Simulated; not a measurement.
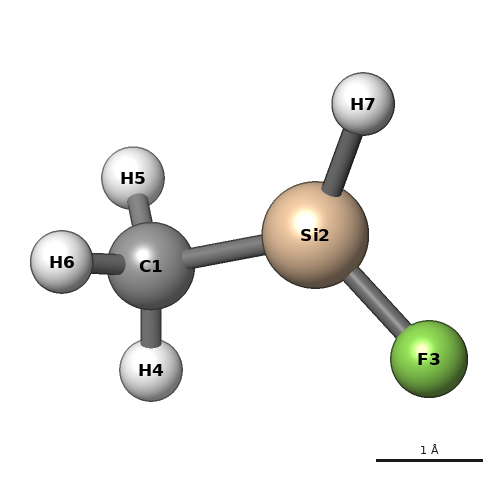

The view is orthographic, and the bar gives the scale. The species has charge +1 and is a spin singlet. The computed structure is the end point of a PBE-D4/def2-SVP optimisation. No frequency run is at hand to confirm it as a minimum.

Reconstruct the coordinates (Å) as seen: x to the right, y up, z towards the viewer, origin at the mean of the atomic positions.

```xyz
7
CH4FSi
C   -0.74  -0.12  -0.43
Si   0.81   0.17   0.47
F    1.89  -1.00   0.58
H   -0.74  -1.10  -0.94
H   -0.91   0.71  -1.15
H   -1.58  -0.08   0.31
H    1.26   1.41   1.16
```

Run time: the run behind this (7 atoms in its input) took 47 s (wall time) on 2 threads of Intel Xeon Platinum 8259CL. The host was shared, and the program was a development build.
